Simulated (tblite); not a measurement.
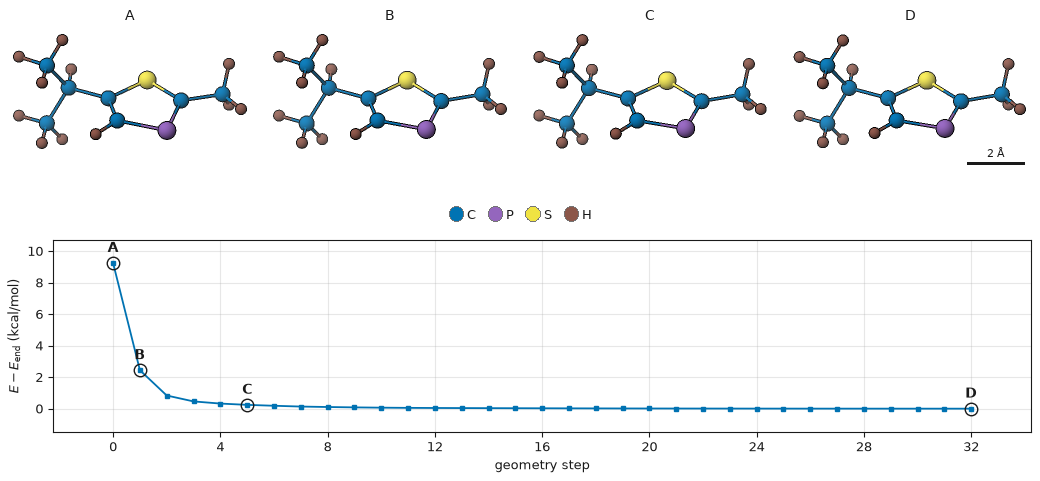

Frames of a relaxation of C$_{7}$H$_{11}$PS, marked on the history of the run. Style: ball-and-stick. Shown at a tilt.

Theory: tblite, GFN2-xTB geometry optimisation, gas phase. 

> What happens along the run?

The atom that moves furthest after the best rigid fit is the P atom (0.13 Å). Largest moves by element: P 0.13 Å, H 0.07 Å, C 0.04 Å, S 0.02 Å. Among the contacts that change: C–P 1.837 → 1.713 Å, C–P 1.836 → 1.765 Å, C–C 1.385 → 1.354 Å, C–C 1.526 → 1.502 Å. Among the angles between lasting bonds that change: C–P–C 87.7° → 93.4°, C–C–P 120.5° → 125.2°, P–C–H 115.8° → 120.0°. The energy falls by 9.24 kcal/mol in 32 geometry steps. From step 0 to 1: the P atom moves most (0.06 Å), energy −6.80 kcal/mol. From step 1 to 5: the P atom moves most (0.06 Å), energy −2.20 kcal/mol. From step 5 to 32: an H atom moves most (0.05 Å), energy −0.24 kcal/mol.

The GFN2-xTB geometry optimisation behind this (20 atoms in its input) needed 0.24 s of wall time on one thread of Arm Neoverse V2, with a peak memory of 0.18 GiB. The host was shared, so the time is rough.
